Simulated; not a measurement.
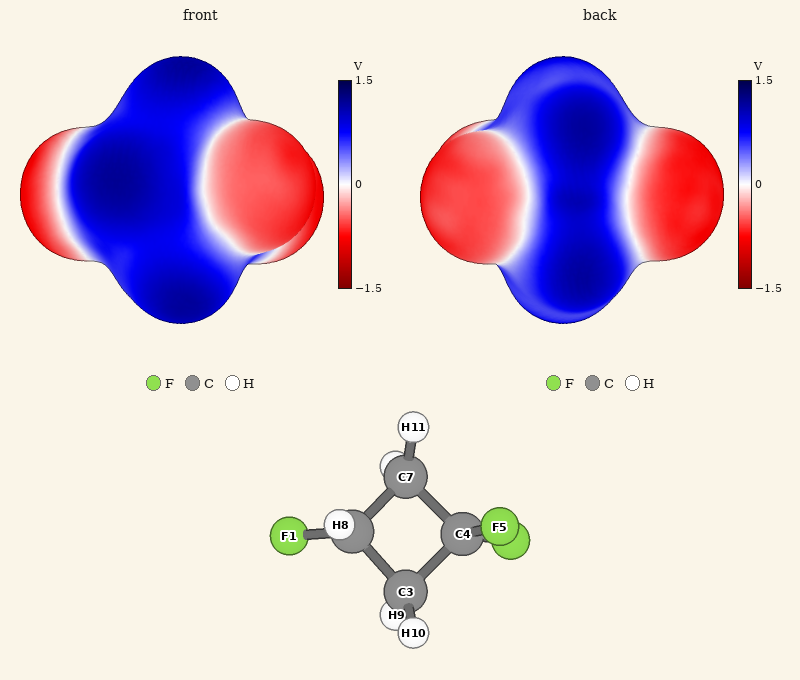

Figure 1: C₄H₅F₃. The electrostatic potential painted on the density surface at 0.002 e/bohr³, seen from the front and from behind; the colour scale runs from red (negative) to blue (positive). The bare structure is drawn below in the same view.

Geometry: PBE0-D4/def2-TZVP.

Theory: RKS PBE0-D4/def2-TZVPP.

Input file:

```
crystal:
  periodic: [false, false, false]
  atoms:
    - {symbol: F, position_ang: [1.473509, -1.694936, -0.137970]}
    - {symbol: C, position_ang: [0.942715, -0.441484, -0.303343]}
    - {symbol: C, position_ang: [-0.475209, -0.400515, -0.891916]}
    - {symbol: C, position_ang: [-0.811021, 0.622825, 0.187243]}
    - {symbol: F, position_ang: [-0.741815, 1.898788, -0.276272]}
    - {symbol: F, position_ang: [-2.002592, 0.497725, 0.806429]}
    - {symbol: C, position_ang: [0.431038, 0.230153, 0.979504]}
    - {symbol: H, position_ang: [1.665314, 0.161022, -0.856312]}
    - {symbol: H, position_ang: [-0.990054, -1.341680, -0.694808]}
    - {symbol: H, position_ang: [-0.609934, -0.095123, -1.927688]}
    - {symbol: H, position_ang: [1.013388, 1.034560, 1.424518]}
    - {symbol: H, position_ang: [0.181563, -0.526337, 1.724616]}
basis:
  gaussian: {orbitals: def2-TZVPP}
hamiltonian: {xc: pbe0, dispersion: d4}
output: {orbitals: {seedname: orbitals}}
```

Launched as:

```sh
dft run in.yaml --threads 4 --pin off --events-out ev --progress --plain --max-ram 11315MiB
```

Q: Where is the surface potential most negative and most positive?

A: The most negative region (about −0.8 V) lies over F1, F5 and F6, the most positive (about +1.2 V) over the H atoms.

Time and hardware: the PBE0-D4/def2-TZVPP single point behind this (12 atoms in its input) took 3.9 s on 4 threads of Intel Xeon Platinum 8259CL. The host was shared, and the program was a development build.
